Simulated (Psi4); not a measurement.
CH₂NSi: property calculation

The run: property calculation of CH₂NSi, multiplicity 2. Method and program: wB97M-V/def2-TZVP, UKS (Psi4 1.11).

The geometry comes from this level: PBE0-D4/def2-TZVP.

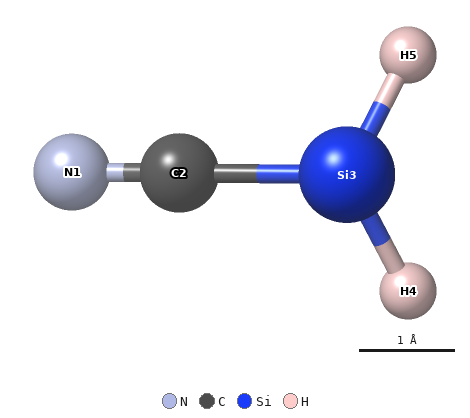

*The structure (ball-and-stick view, seen on its broad side; atoms are numbered from 1 in the order of the input).*

Bond lengths as drawn: C–N 1.15 Å, C–Si 1.83 Å and H–Si 1.48 Å.

Input (calc.py)
```python
import psi4

psi4.set_memory(1600000000)
psi4.set_num_threads(1)
psi4.set_output_file('run.log', False)

mol = psi4.geometry("""
0 2
N      1.041800    -1.219200     1.572300
C      0.565900    -0.625200     0.703900
Si    -0.092000     0.267800    -0.751900
H     -1.455400    -0.223000    -1.053700
H     -0.010400     1.726000    -0.511800
units angstrom
symmetry c1
""")

options = {'basis': 'def2-TZVP', 'reference': 'uks', 'puream': True, 'scf_type': 'pk', 'dft_radial_points': 99, 'dft_spherical_points': 590, 'maxiter': 150}
psi4.set_options(options)

E, wfn = psi4.energy("wb97m-v", molecule=mol, return_wfn=True)
psi4.oeprop(wfn, "DIPOLE", "QUADRUPOLE", "MULLIKEN_CHARGES", "LOWDIN_CHARGES", title="WB97M-V")
print('E =', round(E, 9))
for k, v in sorted(psi4.core.scalar_variables().items()):
    print(f'{k:45s} {v:18.10f}')
```

Launch command:
```bash
python calc.py
```

What the program printed
```
h
    h
    h

    -----------------------------------------------------------------------

    Memory:     1.5 GiB
    Threads:    1
                ecpint, einsums, f̶o̶r̶t̶e̶, gauxc, gcp, g̶d̶m̶a̶, geometric, g̶p̶u̶_̶d̶f̶c̶c̶,
                i̶n̶t̶e̶g̶r̶a̶t̶o̶r̶x̶x̶, i̶p̶i̶, libefp, m̶d̶i̶, m̶p̶2̶d̶, m̶r̶c̶c̶, ooo,
                o̶p̶e̶n̶f̶e̶r̶m̶i̶o̶n̶p̶s̶i̶4̶, pcmsolver, p̶s̶i̶4̶f̶o̶c̶k̶c̶i̶, p̶s̶i̶x̶a̶s̶,
                p̶y̶e̶i̶n̶s̶u̶m̶s̶, r̶e̶s̶p̶, s̶i̶m̶i̶n̶t̶, s̶n̶s̶m̶p̶2̶,
                v̶2̶r̶d̶m̶_̶c̶a̶s̶s̶c̶f̶

   => Loading Basis Set <=

    Name: DEF2-TZVP
    Role: ORBITAL
    Keyword: BASIS

         ---------------------------------------------------------
                                   SCF
                              UKS Reference
                        1 Threads,   1525 MiB Core
         ---------------------------------------------------------

  ==> Geometry <==

    Molecular point group: c1
    Full point group: C1

    Geometry (in Angstrom), charge = 0, multiplicity = 2:

       Center              X                  Y                   Z               Mass
    ------------   -----------------  -----------------  -----------------  -----------------
         N            0.732346406058    -0.941179016067     1.432106395261    14.003074004430
         C            0.256446406058    -0.347179016067     0.563706395261    12.000000000000
         SI          -0.401453593942     0.545820983933    -0.892093604739    27.976926534650
         H           -1.764853593942     0.055020983933    -1.193893604739     1.007825032230
         H           -0.319853593942     2.004020983933    -0.651993604739     1.007825032230

  Running in c1 symmetry.

  Rotational constants: A =      4.39420  B =      0.17590  C =      0.17162 [cm^-1]
  Rotational constants: A = 131734.68733  B =   5273.44870  C =   5145.01455 [MHz]
  Nuclear repulsion =   75.458273849952803

  Charge       = 0
  Multiplicity = 2
  Electrons    = 29
  Nalpha       = 15
  Nbeta        = 14

  ==> Algorithm <==

  SCF Algorithm Type is PK.
  DIIS enabled.
  MOM disabled.
  Fractional occupation disabled.
  Guess Type is SAD.
  Energy threshold   = 1.00e-06
  Density threshold  = 1.00e-06
  Integral threshold = 1.00e-12

  ==> Primary Basis <==

  Basis Set: DEF2-TZVP
    Blend: DEF2-TZVP
    Number of shells: 43
    Number of basis functions: 111
    Number of Cartesian functions: 126
    Spherical Harmonics?: true
    Max angular momentum: 3

  ==> DFT Potential <==

   => LibXC <=

    Version 7.1.2

   => Composite Functional: WB97M-V <=

    wB97M-V Hyb-GGA Exchange-Correlation Functional

    Deriv               =              1
    GGA                 =           TRUE
    Meta                =           TRUE

    Exchange Hybrid     =           TRUE
    MP2 Hybrid          =          FALSE

   => Exchange-Correlation Functionals <=

    1.0000   wB97M-V exchange-correlation functional

   => Exact (HF) Exchange <=

    0.8500            HF,LR [omega = 0.3000]
    0.1500               HF

   => LibXC Density Thresholds  <==

    XC_HYB_MGGA_XC_WB97M_V:  1.00E-13

   => VV10 Non-Local Parameters <=

    VV10 B              =     6.0000E+00
    VV10 C              =     1.0000E-02

   => Molecular Quadrature <=

    Radial Scheme          =       TREUTLER
    Pruning Scheme         =           NONE
    Nuclear Scheme         =       TREUTLER

    Blocking Scheme        =         OCTREE
    BS radius alpha        =              1
    Pruning alpha          =              1
    Radial Points          =             99
    Spherical Points       =            590
    Total Points           =         280172
    Total Blocks           =           2064
    Max Points             =            256
    Max Functions          =            109
    Weights Tolerance      =       1.00E-15

  ==> Integral Setup <==

  Using in-core PK algorithm.
   Calculation information:
      Number of atoms:                   5
      Number of AO shells:              43
      Number of primitives:             79
      Number of atomic orbitals:       126
      Number of basis functions:       111

      Integral cutoff                 1.00e-12
      Number of threads:                 1

  Performing in-core PK
  Using 57967308 doubles for integral storage.
  We computed 407443 shell quartets total.
  Whereas there are 447931 unique shell quartets.

  Computing range-separated integrals for PK
  We computed 407443 wK shell quartets total.
  Whereas there are 447931 wK unique shell quartets.

  ==> DiskJK: Disk-Based J/K Matrices <==

    J tasked:                  Yes
    K tasked:                  Yes
    wK tasked:                 Yes
    Omega:               3.000E-01
    Memory [MiB]:             1029
    Schwarz Cutoff:          1E-12

  Cached 5.9% of DFT collocation blocks in 0.103 [GiB].

  Minimum eigenvalue in the overlap matrix is 5.0883986094E-04.
  Reciprocal condition number of the overlap matrix is 9.1275522300E-05.
    Using symmetric orthogonalization.

  ==> Pre-Iterations <==

  SCF Guess: Superposition of Atomic Densities via on-the-fly atomic UHF (no occupation information).

   -------------------------
    Irrep   Nso     Nmo
   -------------------------
     A        111     111
   -------------------------
    Total     111     111
   -------------------------

  ==> Iterations <==

                        Total Energy        Delta E     RMS |[F,P]|

   @UKS iter SAD:  -382.53824860062139   -3.82538e+02   0.00000e+00
   @UKS iter   1:  -383.31426530138367   -7.76017e-01   5.05071e-03 DIIS/ADIIS
   @UKS iter   2:  -383.28737626191935    2.68890e-02   5.60093e-03 DIIS/ADIIS
   @UKS iter   3:  -383.46498987959376   -1.77614e-01   1.21935e-03 DIIS/ADIIS
   @UKS iter   4:  -383.47351950119008   -8.52962e-03   3.64740e-04 DIIS/ADIIS
   @UKS iter   5:  -383.47496948188217   -1.44998e-03   9.50566e-05 DIIS
   @UKS iter   6:  -383.47518904828371   -2.19566e-04   3.33413e-05 DIIS
   @UKS iter   7:  -383.47523630945284   -4.72612e-05   9.81915e-06 DIIS
   @UKS iter   8:  -383.47523968399202   -3.37454e-06   4.05692e-06 DIIS
   @UKS iter   9:  -383.47524041819088   -7.34199e-07   1.70663e-06 DIIS
   @UKS iter  10:  -383.47524055908974   -1.40899e-07   6.31412e-07 DIIS
  Energy and wave function converged.

  ==> Post-Iterations <==

   Electrons on quadrature grid:
      Nalpha   =   14.9999999697 ; deviation = -3.027e-08
      Nbeta    =   14.0000000047 ; deviation = 4.745e-09
      Ntotal   =   28.9999999745 ; deviation = -2.553e-08

   @Spin Contamination Metric:   3.472353327E-03
   @S^2 Expected:                7.500000000E-01
   @S^2 Observed:                7.534723533E-01
   @S   Expected:                5.000000000E-01
   @S   Observed:                5.000000000E-01

    Orbital Energies [Eh]
    ---------------------

    Alpha Occupied:

       1A    -66.458710     2A    -14.524213     3A    -10.375518
       4A     -5.493207     5A     -3.811737     6A     -3.806221
       7A     -3.804475     8A     -1.042498     9A     -0.731337
      10A     -0.565293    11A     -0.504303    12A     -0.484126
      13A     -0.472691    14A     -0.450542    15A     -0.328518

    Alpha Virtual:

      16A      0.049887    17A      0.056841    18A      0.079410
      19A      0.109242    20A      0.136964    21A      0.152765
      22A      0.199308    23A      0.207697    24A      0.226554
      25A      0.296173    26A      0.298546    27A      0.319321
      28A      0.367348    29A      0.370596    30A      0.378629
      31A      0.380420    32A      0.423939    33A      0.451255
      34A      0.485553    35A      0.547185    36A      0.552782
      37A      0.566043    38A      0.580825    39A      0.721185
      40A      0.736177    41A      0.778215    42A      0.872354
      43A      0.932276    44A      0.932675    45A      0.952006
      46A      0.998299    47A      1.030431    48A      1.059198
      49A      1.079468    50A      1.100902    51A      1.131483
      52A      1.140879    53A      1.163234    54A      1.219368
      55A      1.295830    56A      1.337288    57A      1.341265
      58A      1.355255    59A      1.375807    60A      1.441098
      61A      1.445394    62A      1.503497    63A      1.594565
      64A      1.600977    65A      1.711701    66A      1.809779
      67A      1.828683    68A      1.842800    69A      1.932197
      70A      1.979921    71A      2.054697    72A      2.058719
      73A      2.261532    74A      2.270691    75A      2.324081
      76A      2.474201    77A      2.573451    78A      2.584464
      79A      2.660255    80A      2.739665    81A      2.755403
      82A      2.797782    83A      2.921243    84A      2.941905
      85A      3.056183    86A      3.070469    87A      3.086093
      88A      3.126541    89A      3.296387    90A      3.459344
      91A      3.476849    92A      3.524875    93A      4.049787
      94A      4.050144    95A      4.256777    96A      4.555274
      97A      4.558960    98A      4.678015    99A      4.680005
     100A      5.027101   101A      5.031699   102A      5.503606
     103A      5.545368   104A      5.554560   105A      5.874476
     106A      6.154130   107A      6.272604   108A      6.655834
     109A     11.139010   110A     22.820292   111A     32.349010

    Beta Occupied:

       1A    -66.454859     2A    -14.521771     3A    -10.376194
       4A     -5.489206     5A     -3.803488     6A     -3.801693
       7A     -3.800422     8A     -1.038585     9A     -0.714565
      10A     -0.556673    11A     -0.497797    12A     -0.477221
      13A     -0.460831    14A     -0.446813

    Beta Virtual:

      15A     -0.067742    16A      0.057220    17A      0.068354
      18A      0.091456    19A      0.117356    20A      0.145342
      21A      0.153982    22A      0.214053    23A      0.214447
      24A      0.243912    25A      0.302233    26A      0.303459
      27A      0.324338    28A      0.375335    29A      0.375661
      30A      0.390909    31A      0.395494    32A      0.435917
      33A      0.458510    34A      0.488219    35A      0.550650
      36A      0.554502    37A      0.573904    38A      0.587316
      39A      0.724036    40A      0.743390    41A      0.781443
      42A      0.879385    43A      0.942413    44A      0.950370
      45A      0.990514    46A      1.026670    47A      1.063177
      48A      1.081765    49A      1.101842    50A      1.124621
      51A      1.152884    52A      1.161749    53A      1.200045
      54A      1.269576    55A      1.318292    56A      1.341806
      57A      1.349378    58A      1.368865    59A      1.396927
      60A      1.451674    61A      1.453279    62A      1.515540
      63A      1.605486    64A      1.606884    65A      1.726729
      66A      1.825483    67A      1.833446    68A      1.855434
      69A      1.947347    70A      2.000651    71A      2.062976
      72A      2.076976    73A      2.279300    74A      2.298232
      75A      2.336292    76A      2.486068    77A      2.587149
      78A      2.589365    79A      2.673490    80A      2.737222
      81A      2.755091    82A      2.813537    83A      2.923280
      84A      2.944476    85A      3.054756    86A      3.066166
      87A      3.085457    88A      3.129692    89A      3.298166
      90A      3.464285    91A      3.478499    92A      3.528749
      93A      4.058977    94A      4.059342    95A      4.260392
      96A      4.564600    97A      4.568389    98A      4.686655
      99A      4.688583   100A      5.035121   101A      5.038056
     102A      5.509217   103A      5.552615   104A      5.556852
     105A      5.879435   106A      6.185136   107A      6.283361
     108A      6.669299   109A     11.147723   110A     22.820425
     111A     32.351001

    Final Occupation by Irrep:
              A
    DOCC [    14 ]
    SOCC [     1 ]
    NA   [    15 ]
    NB   [    14 ]

  @UKS Final Energy:  -383.47524055908974

   => Energetics <=

    Nuclear Repulsion Energy =             75.4582738499528034
    One-Electron Energy =                -676.8294256715787469
    Two-Electron Energy =                 242.9432397872504623
    DFT Exchange-Correlation Energy =     -25.1670957364575756
    Empirical Dispersion Energy =           0.0000000000000000
    VV10 Nonlocal Energy =                  0.1197672117433749
    Total Energy =                       -383.4752405590896842

  UHF NO Occupations:
  HONO-2 :   13  A 1.9997914
  HONO-1 :   14  A 1.9986793
  HONO-0 :   15  A 1.0000000
  LUNO+0 :   16  A 0.0013207
  LUNO+1 :   17  A 0.0002086
  LUNO+2 :   18  A 0.0000819
  LUNO+3 :   19  A 0.0000715

Computation Completed

Properties will be evaluated at   0.000000,   0.000000,   0.000000 [a0]

Properties computed using the SCF density matrix

 Multipole Moments:

 ------------------------------------------------------------------------------------
     Multipole            Electronic (a.u.)      Nuclear  (a.u.)        Total (a.u.)
 ------------------------------------------------------------------------------------

 L = 1.  Multiply by 2.5417464519 to convert [e a0] to [Debye]
 Dipole X            :          1.4556110           -1.9652287           -0.5096176
 Dipole Y            :         -1.2672988            1.9449223            0.6776235
 Dipole Z            :          0.6767018           -1.7540713           -1.0773695
 Magnitude           :                                                    1.3709882

 ------------------------------------------------------------------------------------

	total time  =        112 seconds =       1.87 minutes

Properties will be evaluated at   0.000000,   0.000000,   0.000000 [a0]

Properties computed using the WB97M-V density matrix

 Multipole Moments:

 ------------------------------------------------------------------------------------
     Multipole            Electronic (a.u.)      Nuclear  (a.u.)        Total (a.u.)
 ------------------------------------------------------------------------------------

 L = 1.  Multiply by 2.5417464519 to convert [e a0] to [Debye]
 Dipole X            :          1.4556110           -1.9652287           -0.5096176
 Dipole Y            :         -1.2672988            1.9449223            0.6776235
 Dipole Z            :          0.6767018           -1.7540713           -1.0773695
 Magnitude           :                                                    1.3709882

 L = 2.  Multiply by 1.3450342976 to convert [e a0^2] to [Debye ang]
 Quadrupole XX       :        -53.7461653           34.3616133          -19.3845520
 Quadrupole XY       :         33.4808472          -32.7283906            0.7524566
 Quadrupole XZ       :        -56.4056528           55.4886950           -0.9169578
 Quadrupole YY       :        -73.5941139           53.9728605          -19.6212535
 Quadrupole YZ       :         68.3924634          -67.1308315            1.2616320
 Quadrupole ZZ       :       -125.2794775          104.4722232          -20.8072542
 Traceless XX        :         30.4604203          -29.9072857            0.5531346
 Traceless YY        :         10.6124716          -10.2960385            0.3164331
 Traceless ZZ        :        -41.0728919           40.2033242           -0.8695677

 ------------------------------------------------------------------------------------
  Mulliken Charges: (a.u.)
   Center  Symbol    Alpha    Beta     Spin     Total
       1     N     3.57720  3.45717  0.12002 -0.03437
       2     C     3.05137  3.11970 -0.06833 -0.17106
       3    SI     7.34899  6.45139  0.89760  0.19961
       4     H     0.51122  0.48588  0.02534  0.00290
       5     H     0.51122  0.48586  0.02537  0.00292

   Total alpha = 15.00000, Total beta = 14.00000, Total charge = -0.00000

  Lowdin Charges: (a.u.)
   Center  Symbol    Alpha    Beta     Spin     Total
       1     N     3.50962  3.41560  0.09402  0.07478
       2     C     3.19230  3.16030  0.03201 -0.35260
       3    SI     7.25952  6.42023  0.83929  0.32025
       4     H     0.51927  0.50194  0.01734 -0.02121
       5     H     0.51928  0.50194  0.01735 -0.02122

  Total alpha = 15.00000, Total beta = 14.00000, Total charge = -0.00000
```

Standard output
```
E = -383.475240559
CURRENT ENERGY                                   -383.4752405591
CURRENT REFERENCE ENERGY                         -383.4752405591
DD SOLVATION ENERGY                                 0.0000000000
DFT FUNCTIONAL TOTAL ENERGY                      -383.4752405591
DFT TOTAL ENERGY                                 -383.4752405591
DFT VV10 ENERGY                                     0.1197672117
DFT XC ENERGY                                     -25.1670957365
GRID ELECTRONS ALPHA                               14.9999999697
GRID ELECTRONS BETA                                14.0000000047
GRID ELECTRONS TOTAL                               28.9999999745
NUCLEAR REPULSION ENERGY                           75.4582738500
ONE-ELECTRON ENERGY                              -676.8294256716
PCM POLARIZATION ENERGY                             0.0000000000
PE ENERGY                                           0.0000000000
SCF ITERATION ENERGY                             -383.4752405591
SCF ITERATIONS                                     10.0000000000
SCF TOTAL ENERGY                                 -383.4752405591
TWO-ELECTRON ENERGY                               242.9432397873
XC GRID RADIAL POINTS                              99.0000000000
XC GRID SPHERICAL POINTS                          590.0000000000
XC GRID TOTAL POINTS                           280172.0000000000
```

Results in brief

- outcome: converged
- total energy: −383.475241 hartree
- basis functions: 111
- ⟨S²⟩: 0.753
- dipole moment: 3.48 D
- hardware: 1 thread of Intel Xeon @ 2.50GHz (Skylake/Cascade Lake), 16 GiB of memory available, shared host
- wall time: 1.9 min
- peak memory: 0.78 GiB
